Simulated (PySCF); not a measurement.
## Electronic structure of C4H9NSi (SMILES C=N[SiH2]C1CC1) in real space

Input file:

```
{"job": {"kind": "uv", "xc": "CAM-B3LYP", "basis": "def2-SVPD", "dynamic": true, "nstates": 6, "ntriplets": 0}, "charge": 0, "multiplicity": 1}
C      2.843469    -0.294411     0.051091
N      1.915992    -0.231694    -0.800599
Si     0.570501     0.899049    -0.763744
C     -1.024181    -0.047970    -0.656710
C     -1.544287    -0.496843     0.687543
C     -2.238757     0.605552    -0.038426
H      3.644112    -1.053599    -0.040261
H      2.937396     0.378315     0.932963
H      0.640829     1.822537     0.424778
H      0.649017     1.700162    -2.020956
H     -1.224782    -0.727308    -1.492656
H     -2.032460    -1.473690     0.739944
H     -0.965930    -0.242861     1.581943
H     -3.211043     0.397675    -0.493146
H     -2.142315     1.623385     0.353330
```

Run with:

```sh
OMP_NUM_THREADS=1 python probes_run.py task.json out
```

Geometry: PBE0-D3(BJ)/def2-SVP.

The calculation used PySCF, CAM-B3LYP/def2-SVPD, SCF density, gas phase.

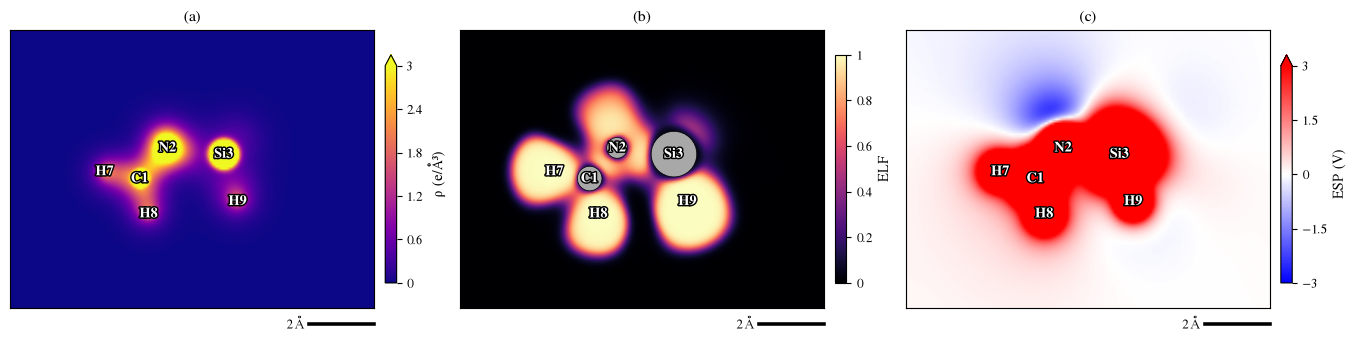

Figure 1. (a) electron density; (b) electron localisation function; (c) molecular electrostatic potential on the plane of atoms N2, C1 and H7. Grey discs cover the atomic cores in the ELF map.

### Interpret the plot.

The plane passes through C, N, Si and H nuclei. C–N (1.26 Å): ρ is about 2.8 e/Å³ halfway; the ELF peaks at about 0.90 between the atoms: a multiple bond. Si–N (1.76 Å): the density is about 1.1 e/Å³ at the midpoint; the ELF peaks at about 0.95 between the atoms (a shared but strongly polarised pair). C–H (1.11 Å): ρ at the midpoint is about 2 e/Å³; the ELF climbs to about 1 towards the hydrogen, as it does in any bond to H; an ordinary covalent bond to hydrogen. Si–H (1.51 Å): ρ at the midpoint is about 0.75 e/Å³; the ELF climbs to about 1 towards the hydrogen. The ELF also peaks beside N2, away from the bonds: lone-pair regions. In this plane, outside the dense part of the molecule, the potential is most negative (−2.3 V) near N2.

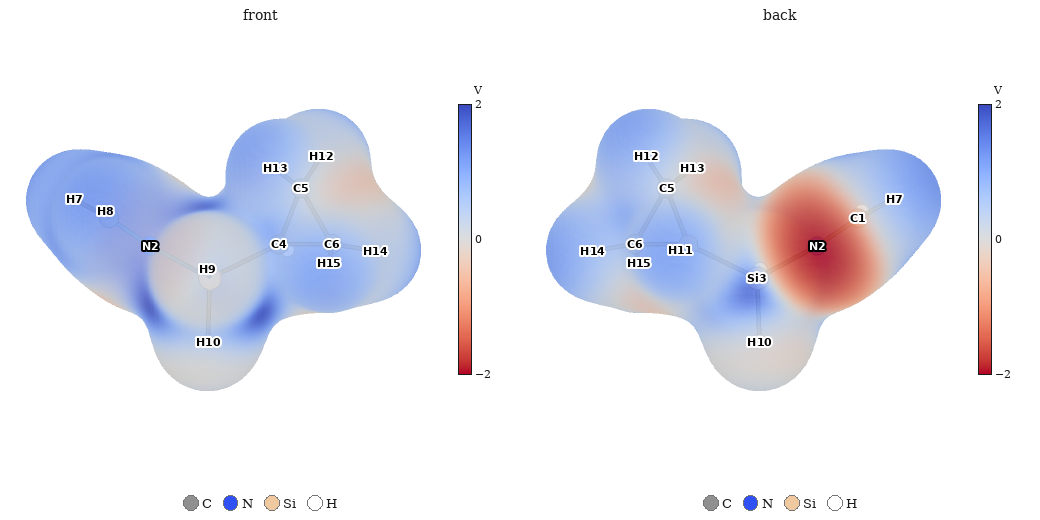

Figure 2. The electrostatic potential painted on the density surface at 0.004 e/bohr³, seen from the front and from behind; red is negative and blue positive.

### Which sites attract a positive test charge, and which a negative one?

A positive charge is drawn to the negative regions and a negative charge to the positive ones. The most negative region (about −1.9 V, or −44 kcal/mol for a unit charge) lies over N2, the most positive (about +1.6 V, or +37 kcal/mol for a unit charge) over Si3. N2 is a likely acceptor of a hydrogen bond.

The TDDFT CAM-B3LYP/def2-SVPD run behind this (15 atoms in its input) took 92 s of wall time on one thread (processor not recorded).
